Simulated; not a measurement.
# GaH3 (model cell, started as ReO3 type): phonons and vibrational spectra

Aim: the phonons of GaH3 (model cell, started as ReO3 type) at a cell relaxed beforehand at this level. After the zone centre comes a 2×2×2 q mesh on a 10×10×10 k mesh.

Method: DFT LDA, scalar-relativistic, plane waves, PAW.

The structure was built from a prototype and need not be the compound's stable phase.

## Step 1: Starting point

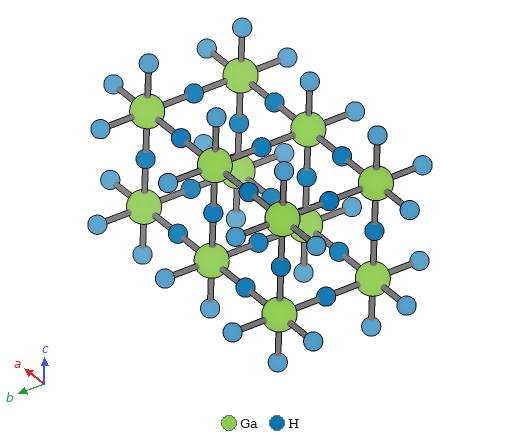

The starting structure, seen from a free direction (gallium green, hydrogen blue). 2×1×1 cells are drawn. Some periodic images of atoms are drawn too.

Structure file:

```cif
data_structure
_symmetry_space_group_name_H-M 'Pm-3m'
_symmetry_Int_Tables_number 221
_cell_length_a 3.4375
_cell_length_b 3.4375
_cell_length_c 3.4375
_cell_angle_alpha 90.000
_cell_angle_beta 90.000
_cell_angle_gamma 90.000
_cell_volume 40.62
loop_
_atom_site_label
_atom_site_type_symbol
_atom_site_symmetry_multiplicity
_atom_site_Wyckoff_symbol
_atom_site_fract_x
_atom_site_fract_y
_atom_site_fract_z
_atom_site_occupancy
Ga1 Ga 1 a 0.00000 0.00000 0.00000 1
H1 H 3 d 0.50000 0.00000 0.00000 1
```

## Step 2: Modes at Γ

The cell comes from relaxations at this level that are not shown. The zone centre comes first: it holds the modes that light can see, as far as symmetry allows. No field response is asked, since the mesh shows no gap.

input.yaml

```yaml
crystal:
  lattice:
    - [3.4375096482, 0.0, 0.0]
    - [0.0, 3.4375096482, 0.0]
    - [0.0, 0.0, 3.4375096482]
  atoms:
    - { symbol: Ga, position: [0.0, 0.0, 0.0] }
    - { symbol: H, position: [0.5, 0.0, 0.0] }
    - { symbol: H, position: [0.0, 0.5, 0.0] }
    - { symbol: H, position: [0.0, 0.0, 0.5] }
kpoints:
  mp_grid: { grid: [10, 10, 10] }
hamiltonian:
  xc: lda
scf:
  occupations: { method: methfessel_paxton, width: 0.15 }
output:
  eigenvalues: true
phonons:
  method: dfpt
```

The run is started by

```console
$ dft run input.yaml --threads 4 --pin off --max-ram 7168MiB --backend cpu --events-out ev --progress --plain --runs-dir out
```

Numbers of over 12 decimals in the logs are rounded to 6 here.

The log of the run:

```text
zone centre: on kpoints.mp_grid the ground state, and the responses unless they are solved on pairs of k-points, stand on 216 of the mesh's 1000 k-points, reduced under 8 symmetry operations, with k and −k counted as one. Each operation leaves every solved displacement unchanged or reverses it
Engine: dft, aarch64-unknown-linux-gnu
Pseudopotentials: kind: paw
Pseudopotential: Ga, paw, valence charge 13, recommended cutoff 420 eV (normal), Ga.paw
Pseudopotential: H, paw, valence charge 1, recommended cutoff 420 eV (normal), H.paw
Functional definition: SPW92
  exchange = slater_x
  correlation = pw_c
Crystal: 4 atoms, lattice volume = 40.619 Å³
Basis set: ecut = 420 eV, 751 PW (Γ), exchange–correlation on 48×48×48 points (8 copies of the dense FFT grid, shifted against one another)
Bands: 12, of which v1, the nominal top of the filled ones, is band 8 counted from 1 (7 counted from 0)
Symmetry: 48 space group operations
k-points: 216 of 1000 (irreducible under 8 space group operations)
Non-local potential: Ga, projectors of the file, l = 0: 2, l = 1: 2, l = 2: 3, l = 3: 1
Non-local potential: H, projectors of the file, l = 0: 2, l = 1: 1
PAW form: soft (Blöchl's): semilocal exchange-correlation on the pseudo side does not see the compensation charge
PAW frozen core: Ga, regenerated for the run's functional, and the local potential with it (the file was generated under x = pbe(κ = 0.804, μ = 0.219515), c = pbe(β = 0.066725))
PAW one-centre angular grid: Ga, 590 points (default); XC on 64 Gauss nodes
PAW one-centre angular grid: H, 110 points (default); XC on 64 Gauss nodes
Initial density: superposition of atomic densities (neutral atoms: chi_scale 0, normalization atom), corrected by the library's trained network
Initial wavefunctions: pseudopotential atomic-orbital guess
Functional: x = slater, c = lda
SCF iter   1: F=—  HF=-3752.891535 eV  |F-HF|=—  |Δ(HF+E_count)|=         —  Δρ=1.66e-2  dr2=6.55e-2  ethr=1.77e-3  ⟨swp⟩=4.9  Hψ=13812  notcnv=0
preconditioner: auto → none  [metal: Δε(μ)=0.081 eV  Ē_g=17.168 eV  σ=0.150 eV  W_gap=0.42  n_scr=6 (ndim 8)  ℏωp=23.3 eV  f_vac=0.140  D(μ)=0.41/eV (n_scr^D=0)  sad-step TF]
SCF iter   2: F=—  HF=-3752.874500 eV  |F-HF|=—  |Δ(HF+E_count)|=   1.70e-2  S|Δr|=    0.00e0  Δρ=8.65e-3  dr2=1.99e-2  ethr=4.09e-4  ⟨swp⟩=1.0  Hψ=4320  notcnv=0
SCF iter   3: F=—  HF=-3752.868966 eV  |F-HF|=—  |Δ(HF+E_count)|=   5.53e-3  S|Δr|=    0.00e0  Δρ=1.01e-3  dr2=3.24e-4  ethr=1.24e-4  ⟨swp⟩=2.0  Hψ=3224  notcnv=0
SCF iter   4: F=—  HF=-3752.868779 eV  |F-HF|=—  |Δ(HF+E_count)|=   1.87e-4  S|Δr|=    0.00e0  Δρ=5.46e-4  dr2=6.08e-5  ethr=2.03e-6  ⟨swp⟩=2.0  Hψ=4311  notcnv=0
SCF iter   5: F=—  HF=-3752.868776 eV  |F-HF|=—  |Δ(HF+E_count)|=   2.76e-6  S|Δr|=    0.00e0  Δρ=1.05e-4  dr2=3.09e-6  ethr=3.80e-7  ⟨swp⟩=2.0  Hψ=3696  notcnv=0
SCF iter   6: F=—  HF=-3752.868778 eV  |F-HF|=—  |Δ(HF+E_count)|=   1.35e-6  S|Δr|=    0.00e0  Δρ=1.92e-5  dr2=1.22e-7  ethr=1.93e-8  ⟨swp⟩=2.1  Hψ=4053  notcnv=0
SCF iter   7: F=—  HF=-3752.868781 eV  |F-HF|=—  |Δ(HF+E_count)|=   3.55e-6  S|Δr|=    0.00e0  Δρ=1.96e-6  dr2=8.21e-10  ethr=7.61e-10  ⟨swp⟩=2.0  Hψ=4143  notcnv=0
SCF iter   8: F=-3752.868781 eV  HF=-3752.868781 eV  |F-HF|=3.18e-12  |Δ(HF+E_count)|=  7.49e-10  S|Δr|=    0.00e0  Δρ=1.53e-7  dr2=5.86e-12  ethr=1.00e-12  ⟨swp⟩=4.7  Hψ=12814  notcnv=0
SCF 1 converged in 8 iterations: F = -3752.868781 eV  dr2 = 5.86e-12
  greatest PAW one-centre occupation: 0.995 electrons in one spin orbital (limit 2), on the Ga atom at site 0 (counted from 0), in its partial waves of l = 2
DFPT response loops at Γ: preconditioner auto → Kerker (q_TF=auto, 2.336 Å⁻¹) (partly filled bands, converged f_vac=0.119); β = 1.00, the filter's whole step (`scf.mixing.beta` (0.50) is not read by the response loops under this deck's `scf.mixing.preconditioner`; to damp them name `kerker` or `kerker_dos`, under which they read `scf.mixing.beta`, and type it under 1.00, their step now; both keys bind the ground state too); Broyden in place of MSR1
SCF converged after 8 iterations
Stability not checked: this state was not tested for a lower state beside it, because cold or Methfessel-Paxton smearing, or corrected tetrahedra, fill the levels in a way that the test cannot read (fill_not_monotonic; see scf.lower_state_search)
Free energy (F): -3752.868781 eV
Harris-Foulkes:  -3752.868781 eV  (|F-HF|=3.18e-12)
Internal energy: -3752.869206 eV  (E = F + TS)
E sigma→0 (E₀):  -3752.868887 eV
Entropy (-TS):   0.000425 eV (0.106 meV/atom)
Fermi energy:    2.677623 eV
Step filling:    the computed levels leave a gap of 0.0000 eV = 0.0 smearing widths at the electron count; against every level under it full and every level over it empty, smearing changes F+E_penalty+E_count by -4.18e-3 meV and its σ→0 estimate by -0.110 meV
--- Per-component energies (eV) ---
  E_band       = -130.667043
  E_kinetic    = 155.542338
  E_local      = -2365.166103  (includes V_loc(G=0)·N_el)
  E_nonlocal   = 431.042387
  E_hartree    = 1078.046368
  E_xc         = -94.610916
  E_vxc        = -92.313162  (∫ρ·V_xc dr)
  E_paw        = -1914.312950  (= ΣΔE_a)
  E_vpaw       = -415.861433  (= ΣTr[D̂ρ^β])
  E_aug_tail   = -0.003922  (compensation charges beyond the density's cutoff)
  E_ewald      = -1045.134887
  E_core_change = 1.728480  (= ΣΔE_core)
  E_smearing   = 0.000425  (= −TS)
  E_closure    = 0.000000  (closes the sum)
  Σ components = -3752.868781   (vs F -3752.868781, Δ=0.00e0)
--- Band table (eV; the first three rows and the last of 216) ---
  k-point 0: bands = [... 4 lower, -11.7467, -7.6830, 3.0475, 3.0475, 6.7330, 6.7330, 6.7330, 10.4778]
  k-point 1: bands = [... 4 lower, -11.7466, -7.5783, 2.2120, 3.0815, 6.8274, 6.8274, 7.2538, 11.0709]
  k-point 2: bands = [... 4 lower, -11.7461, -7.2675, 0.6359, 3.1742, 7.0944, 7.0944, 8.0274, 12.6381]
  k-point 215: bands = [... 4 lower, -11.8042, -1.4046, -1.4046, -1.4046, -0.0864, 8.4196, 8.4196, 8.4196]
--- Phonons (Γ-DFPT): 3 representative perturbations + reference, on 216 of 1000 k-points (Σ response iterations 11) ---
  k mesh reduced under 8 symmetry operations, with k and −k counted as one. Each operation leaves every solved displacement unchanged or reverses it
  ASR residual: 4.177e-5 → 0.000e0 eV/Å²; symmetrization residual: 1.802e-6 eV/Å²
  ASR residual per site (eV/Å²): 3.00e-5 4.18e-5 4.18e-5 4.18e-5
  Γ frequencies (cm⁻¹): 0.00 0.00 0.00 345.44 345.44 345.44 473.17 473.17 473.17 1674.14 1674.14 1674.14
  non-analytic LO–TO correction: not included (Born effective charges unavailable; polar crystals: no LO–TO splitting at Γ)
```

The job ended after 6.9 s (4 threads of Arm Neoverse V2, shared host; peak memory 0.58 GiB; 25 s of CPU time).

Numbers from this step:

```
volume per atom                                         : 10.15 Å³
gap on the k-mesh                                       : 0 eV
sum-rule residual before enforcement                    : 4.18e-5 eV/Å²
point group                                             : m-3m
highest optical mode at the zone centre (no LO-TO term) : 1674 cm⁻¹
lowest optical zone-centre mode                         : 345.4 cm⁻¹
```

Patterns of degenerate modes are one choice out of their space. Modes at Γ, with each element's share of the kinetic energy:

| mode | frequency (cm⁻¹) | symmetry | Ga % | H % |
| --- | --- | --- | --- | --- |
| 1 | 0.0 | acoustic | 96 | 4 |
| 2 | 0.0 | acoustic | 96 | 4 |
| 3 | 0.0 | acoustic | 96 | 4 |
| 4 | 345.4 | T1u | 4 | 96 |
| 5 | 345.4 | T1u | 4 | 96 |
| 6 | 345.4 | T1u | 4 | 96 |
| 7 | 473.2 | T2u | 0 | 100 |
| 8 | 473.2 | T2u | 0 | 100 |
| 9 | 473.2 | T2u | 0 | 100 |
| 10 | 1674.1 | T1u | 1 | 99 |
| 11 | 1674.1 | T1u | 1 | 99 |
| 12 | 1674.1 | T1u | 1 | 99 |

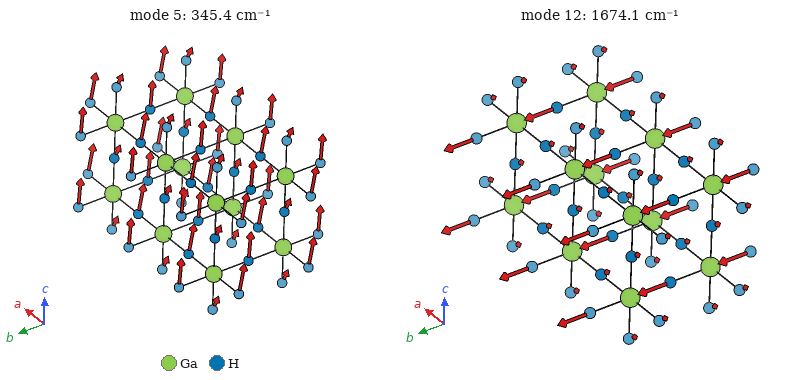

Displacement patterns of modes 5 and 12 at Γ; arrows are exaggerated. 2×1×1 cells are drawn. Some periodic images of atoms are drawn too.

Before it was imposed, the acoustic sum rule was missed by 4.2e-5 eV/Å². Small misses are needed for a sound result but don't prove that mesh and cutoff are converged. The lowest optical mode is real, 345 cm⁻¹.

## Step 3: Response at finite wavevector

Stability and thermal properties need the whole zone. Linear response on a 2×2×2 q mesh gives force constants as far as a supercell of that size would.

Edit input.yaml of step 2 so:

```diff
@@ -20 +20,8 @@
   method: dfpt
+  qmesh: [2, 2, 2]
+  temperatures: { t_max: 1000, t_step: 50 }
+  qpath:
+    path:
+      - [[0.0, 0.0, 0.0], [0.0, 0.5, 0.0], [0.5, 0.5, 0.0], [0.0, 0.0, 0.0], [0.5, 0.5, 0.5], [0.0, 0.5, 0.0]]
+      - [[0.5, 0.5, 0.5], [0.5, 0.5, 0.0]]
+    npoints: 10
```

The log of the run:

```text
[...]
Crystal: 4 atoms, lattice volume = 40.619 Å³
Basis set: ecut = 420 eV, 751 PW (Γ), exchange–correlation on 48×48×48 points (8 copies of the dense FFT grid, shifted against one another)
Bands: 12, of which v1, the nominal top of the filled ones, is band 8 counted from 1 (7 counted from 0)
Symmetry: 48 space group operations
k-points: 56 of 1000
[...]
SCF iter   1: F=—  HF=-3752.891585 eV  |F-HF|=—  |Δ(HF+E_count)|=         —  Δρ=1.66e-2  dr2=6.55e-2  ethr=1.77e-3  ⟨swp⟩=4.9  Hψ=3632  notcnv=0
[...]
SCF iter   9: F=-3752.868781 eV  HF=-3752.868781 eV  |F-HF|=1.36e-12  |Δ(HF+E_count)|=  4.55e-12  S|Δr|=    0.00e0  Δρ=1.36e-8  dr2=3.90e-14  ethr=1.00e-12  ⟨swp⟩=5.1  Hψ=2566  notcnv=0
SCF 1 converged in 9 iterations: F = -3752.868781 eV  dr2 = 3.90e-14
[...]
iter 1 solved again at ethr=3.09e-7 eV; its pass at ethr=3.10e-3 eV (dr2=4.94e-5 eV) is discarded
SCF iter   1: F=—  HF=-3752.868783 eV  |F-HF|=—  |Δ(HF+E_count)|=         —  Δρ=6.83e-7  dr2=1.44e-10  ethr=3.09e-7  ⟨swp⟩=2.6  Hψ=5275  notcnv=0
eigensolver tolerance schedule: the retry pair's looser diagonalisation over-reported the residual by 341948.60 of it (diagonalisation noise at an unbounded share of the residual, at the tolerance the schedule requests for it); recorded, not acted on — ethr = c·dr2/N_el stays at c = 1.0e-1
[...]
SCF iter   2: F=—  HF=-3752.868781 eV  |F-HF|=—  |Δ(HF+E_count)|=   1.47e-6  S|Δr|=    0.00e0  Δρ=6.56e-7  dr2=1.42e-10  ethr=1.00e-12  ⟨swp⟩=3.6  Hψ=1548  notcnv=0
[...]
SCF iter   5: F=-3752.868781 eV  HF=-3752.868781 eV  |F-HF|=4.55e-12  |Δ(HF+E_count)|=  4.55e-12  S|Δr|=    0.00e0  Δρ=1.01e-7  dr2=3.17e-12  ethr=1.00e-12  ⟨swp⟩=2.0  Hψ=1343  notcnv=0
SCF 2 converged in 5 iterations: F = -3752.868781 eV  dr2 = 3.17e-12
phonons: the bands overlap, so this run is a metal and interpolates without the dipole-dipole term. If the crystal is really an insulator or semiconductor, its LO-TO splitting is missing
NSCF: frozen V_eff on 56 k-points
[...]
DFPT response loops at q = (0, 0, 0) (fractional): preconditioner auto → Kerker (q_TF=auto, 2.336 Å⁻¹) (partly filled bands, converged f_vac=0.119); β = 1.00, the filter's whole step (`scf.mixing.beta` (0.50) is not read by the response loops under this deck's `scf.mixing.preconditioner`; to damp them name `kerker` or `kerker_dos`, under which they read `scf.mixing.beta`, and type it under 1.00, their step now; both keys bind the ground state too); Broyden in place of MSR1
[...]
SCF converged after 9 iterations
[...]
Free energy (F): -3752.868781 eV
[...]
Internal energy: -3752.869206 eV  (E = F + TS)
E sigma→0 (E₀):  -3752.868887 eV
Entropy (-TS):   0.000425 eV (0.106 meV/atom)
Fermi energy:    2.677622 eV
[...]
--- Band table (eV; the first three rows and the last of 56) ---
  k-point 0: bands = [... 4 lower, -11.7468, -7.6830, 3.0475, 3.0475, 6.7330, 6.7330, 6.7330, 10.4778]
  k-point 1: bands = [... 4 lower, -11.7466, -7.5783, 2.2120, 3.0815, 6.8274, 6.8274, 7.2538, 11.0709]
  k-point 2: bands = [... 4 lower, -11.7461, -7.2675, 0.6359, 3.1742, 7.0944, 7.0944, 8.0274, 12.6381]
  k-point 55: bands = [... 4 lower, -11.8042, -1.4046, -1.4046, -1.4046, -0.0864, 8.4196, 8.4196, 8.4196]
--- Phonons (Γ-DFPT): 3 representative perturbations + reference (Σ response iterations 11) ---
  ASR residual: 2.723e-6 → 0.000e0 eV/Å²; symmetrization residual: 1.768e-6 eV/Å²
  ASR residual per site (eV/Å²): 2.72e-6 1.02e-6 1.02e-6 1.02e-6
[...]
--- Phonons (arbitrary-q DFPT): 4 irreducible q on the 2×2×2 mesh ---
  q = [0.0000, 0.0000, 0.0000] (star 1, of the zone-centre solve; hermiticity 3.64e-7, symmetrization 8.51e-13): -0.00 -0.00 0.00 345.44 345.44 345.44 473.17 473.17 473.17 1674.14 1674.14 1674.14
  q = [0.0000, 0.0000, -0.5000] (star 3, 7 solved perturbations in 1332 linear systems a pass and spin channel, the states on 216 of 1000 k-point pairs; hermiticity 1.75e-7, symmetrization 6.77e-11): 61.65 61.65 222.18 414.04 414.04 503.09 601.55 601.55 645.87 1511.32 1656.59 1656.59
[...]
sum rule: each row above includes the acoustic sum rule's correction from the zone centre's row sums; it moved no ω² by more than (0.53 cm⁻¹)²
  mesh force constants: q→R imaginary residual 3.21e-43; ASR residual 2.723e-6 → 0.000e0 eV/Å²; symmetrization residual 1.421e-14 eV/Å²
  interpolated dispersion: 62 rows × 12 modes
  density of states and harmonic sums: on the 18×18×18 q-mesh, interpolated from the force constants of a 2×2×2 supercell (no non-analytic term)
  largest difference from the sums on the solved wave vectors: F 1.22e-1 eV, S 2.14e-4 and C_V 9.20e-5 eV/K
  zero-point energy: 0.508221 eV/cell   skipped modes (ω ≤ 0): 28, of them read as no rigid motion or as one in doubt: 25 (5.658e-2 modes/cell left out, lowest -121.25 cm⁻¹)   left out of the sums: 4.76e-3 of the cell's modes: C_V's classical limit lies that fraction below 3 k_B per atom; for a crystal, a wire or a layer, F and S can be off by more, and a phonons.interpolated_qmesh denser along its periods is the remedy for the sampling
```

Elapsed: 29 s, on 4 threads; peak memory 0.55 GiB; 1.8 min of CPU time.

This step gave:

```
sum-rule residual before enforcement                    : 2.72e-6 eV/Å²
lowest frequency on the path                            : -121.2 cm⁻¹
highest frequency on the path or at a solved wavevector : 1836 cm⁻¹
lowest mode on the q mesh (acoustic modes at Γ apart)   : -121.2 cm⁻¹
```

Frequencies (cm⁻¹) solved at each irreducible wavevector; negative means imaginary. Frequencies by wavevector, by row:

| q in reciprocal lattice units | star | mode 1 | mode 2 | mode 3 | mode 4 | mode 10 | mode 11 | mode 12 |
| --- | --- | --- | --- | --- | --- | --- | --- | --- |
| 0 0 0 | 1 | 0 | 0 | 0 | 345.4 | 1674 | 1674 | 1674 |
| 0 0 -0.5 | 3 | 61.6 | 61.6 | 222.2 | 414 | 1511 | 1657 | 1657 |
| 0 -0.5 -0.5 | 3 | -121.2 | 74.3 | 228.9 | 228.9 | 1038 | 1638 | 1742 |
| -0.5 -0.5 -0.5 | 1 | -69.4 | -69.4 | -69.4 | 246.4 | 1278 | 1278 | 1836 |

Interpolated from a 2×2×2 q mesh, rough between the solved points. The phonon branches at the labelled points (cm⁻¹):

| point | branch 1 | branch 2 | branch 3 | branch 4 | branch 9 | branch 10 | branch 11 | branch 12 |
| --- | --- | --- | --- | --- | --- | --- | --- | --- |
| Γ | 0 | 0 | 0 | 345 | 473 | 1674 | 1674 | 1674 |
| X | 62 | 62 | 222 | 414 | 646 | 1511 | 1657 | 1657 |
| M | -121 | 74 | 229 | 229 | 798 | 1038 | 1638 | 1742 |
| Γ | 0 | 0 | 0 | 345 | 473 | 1674 | 1674 | 1674 |
| R | -69 | -69 | -69 | 246 | 762 | 1278 | 1278 | 1836 |
| X | 62 | 62 | 222 | 414 | 646 | 1511 | 1657 | 1657 |
| jump to R | -69 | -69 | -69 | 246 | 762 | 1278 | 1278 | 1836 |
| M | -121 | 74 | 229 | 229 | 798 | 1038 | 1638 | 1742 |

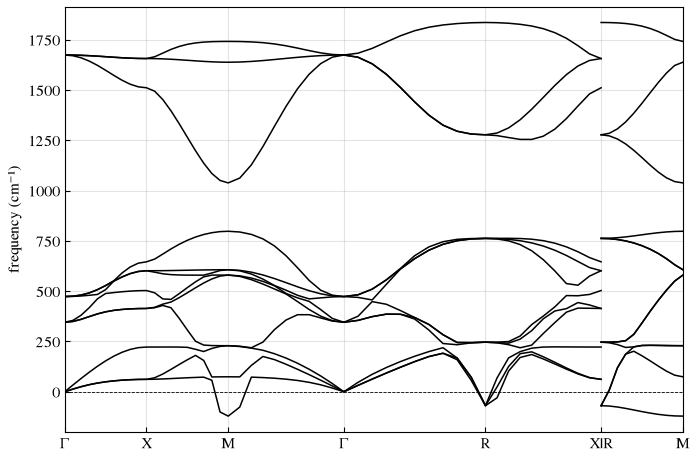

Phonon branches along the path.

The phonon density of states has structure finer than the step of the table below, so its rows give means over 100 cm⁻¹, whole bins alone (the curve runs from -130 to 1830 cm⁻¹). Peaks (cm⁻¹: height): 70.0: 0.0184, 170.0: 0.0185, 210.0: 0.0260, 410.0: 0.0172, 1650.0: 0.00933, 1750.0: 0.00866.

Tetrahedra on a 18×18×18 mesh, mean over bins of 20 cm-1. Interpolated from a 2×2×2 q mesh, rough between the solved points. The phonon density of states by wavenumber; means over each step:

| wavenumber (cm⁻¹) | phonon density of states (1/cm⁻¹/cell) |
| --- | --- |
| 0 | 0.00120 |
| 100 | 0.0142 |
| 200 | 0.0175 |
| 300 | 0.00511 |
| 400 | 0.0139 |
| 500 | 0.0123 |
| 600 | 0.0108 |
| 700 | 0.0109 |
| 800 | 0.00396 |
| 900 | 0 |
| 1000 | 1.6e-5 |
| 1100 | 7.0e-4 |
| 1200 | 0.00205 |
| 1300 | 0.00317 |
| 1400 | 0.00312 |
| 1500 | 0.00361 |
| 1600 | 0.00596 |
| 1700 | 0.00581 |

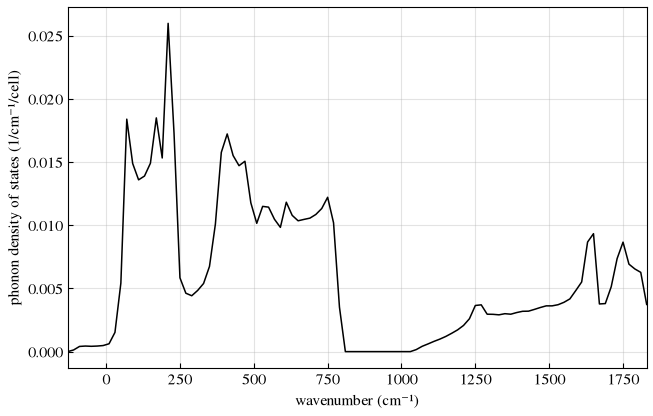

Phonon density of states, plotted against wavenumber.

[end of part 1 of 2]

[Logs are printed without paths, hosts, clocks, repeated set-up lines and the standing remarks that a program may print on its own settings, such as how far it seeks lower states.]

[Hosts, paths, dates, database ids (printed as entryN), source tags and the programs' standing remarks are cut or masked in the printed files.]
